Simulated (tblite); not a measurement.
```xyz
22
charge 0, multiplicity 1
Si   -1.9837   -0.7193    1.1259
N    -1.2298   -0.0537   -0.2895
Si   -2.0796    0.6360   -1.6358
C     0.2126    0.1322   -0.3071
C     0.9721   -1.0870    0.2389
C     2.4890   -0.9380   -0.0157
Al    2.6044    1.0174    0.3768
C     0.6540    1.4138    0.4379
H    -3.4072   -0.4167    1.0294
H    -1.4427   -0.1160    2.3515
H    -1.7699   -2.1713    1.1806
H    -2.0032    2.1048   -1.6248
H    -1.4345    0.1423   -2.8586
H    -3.4655    0.1951   -1.5504
H     0.5204    0.2443   -1.3596
H     0.5691   -1.9909   -0.2252
H     0.7864   -1.1535    1.3140
H     2.7026   -1.2051   -1.0600
H     3.0363   -1.6694    0.5887
H     3.8216    1.9498    0.5151
H     0.1877    1.4148    1.4311
H     0.2495    2.2897   -0.0805
```

Describe the molecule in this file.

Formula C4H14AlNSi2. As SMILES it reads `[SiH3]N([SiH3])[C@@H]1C[CH2][AlH][CH2]1`. Among its groups: Si–H bond, Si–N bond. This geometry has C1 symmetry. Coordination, clear cases only: 2 Si tetrahedral; 1 N trigonal planar; 3 C tetrahedral; 1 Al trigonal planar.

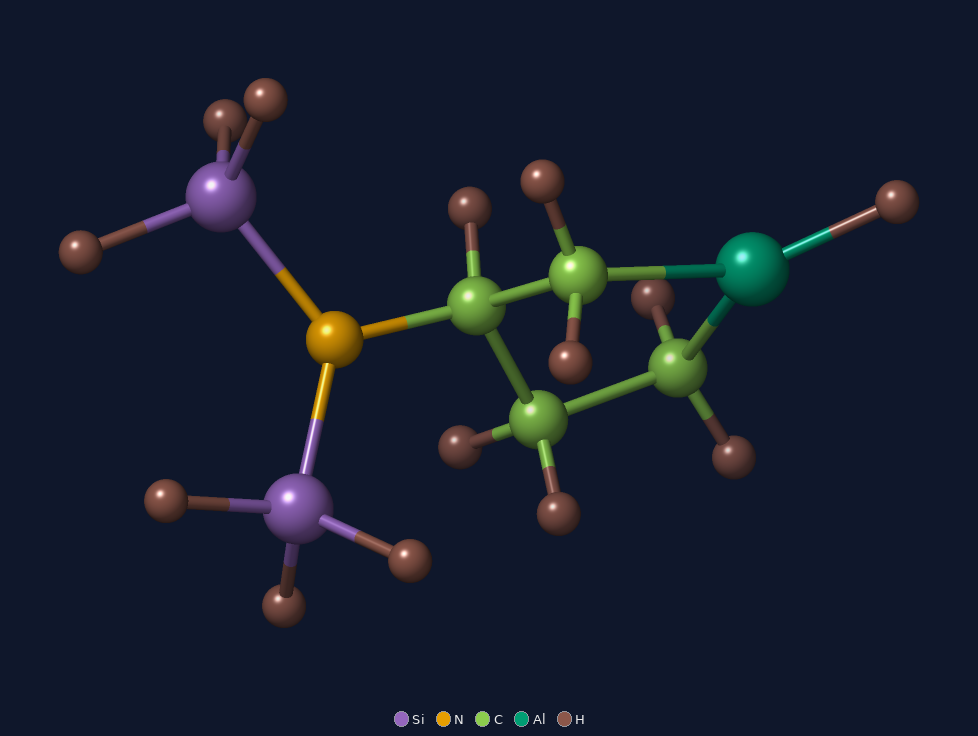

(Drawn from a calculation with tblite.)

The GFN2-xTB harmonic vibrations run behind this (22 atoms in its input) needed 2.3 s of wall time on one thread of Arm Neoverse N1, with a peak memory of 0.18 GiB. The host was shared with other jobs.
